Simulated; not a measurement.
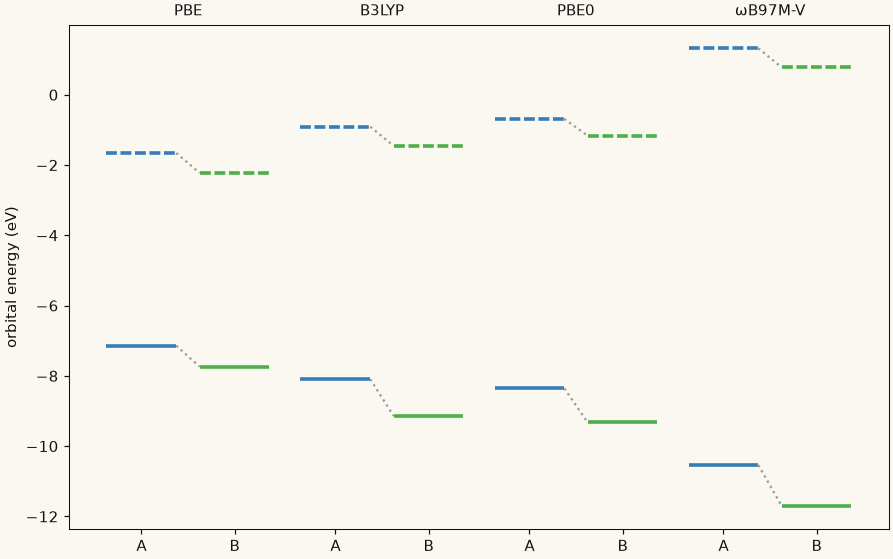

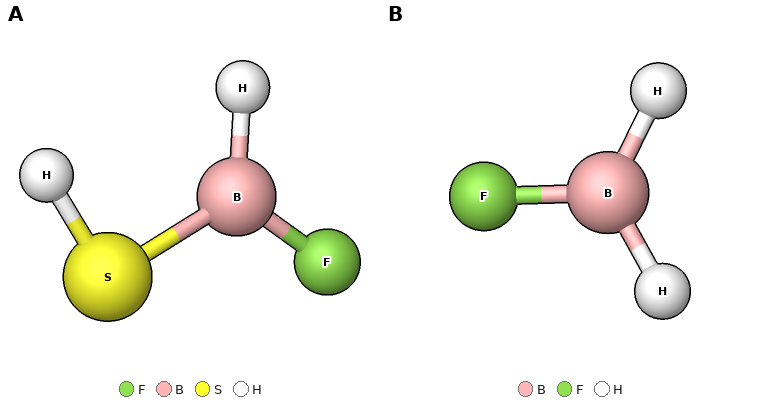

One change: A, BH₂SF (SMILES FBS), becomes B, BH₂F (SMILES BF). SH on B is replaced by H. HOMO (solid) and LUMO (dashed) computed in def2-TZVPP at PBE0-D4/def2-TZVP geometries, both minima by their frequencies, gas phase. Empty levels above zero depend strongly on the basis.

Question: What does the change do to HOMO and LUMO?

Answer: PBE: the HOMO falls by 0.60 eV, the LUMO falls by 0.57 eV, and the separation goes from 5.48 to 5.51 eV. B3LYP: the HOMO falls by 1.05 eV, the LUMO falls by 0.54 eV, and the separation goes from 7.19 to 7.69 eV. PBE0: the HOMO falls by 0.97 eV, the LUMO falls by 0.48 eV, and the separation goes from 7.67 to 8.16 eV. ωB97M-V: the HOMO falls by 1.16 eV, the LUMO falls by 0.55 eV, and the separation goes from 11.86 to 12.48 eV.

Question: Do the functionals agree on the effect?

Answer: They agree on the direction for both levels; the HOMO shift lies between −1.16 and −0.60 eV and the LUMO shift between −0.57 and −0.48 eV, while the separations themselves differ by up to 7.0 eV between functionals.
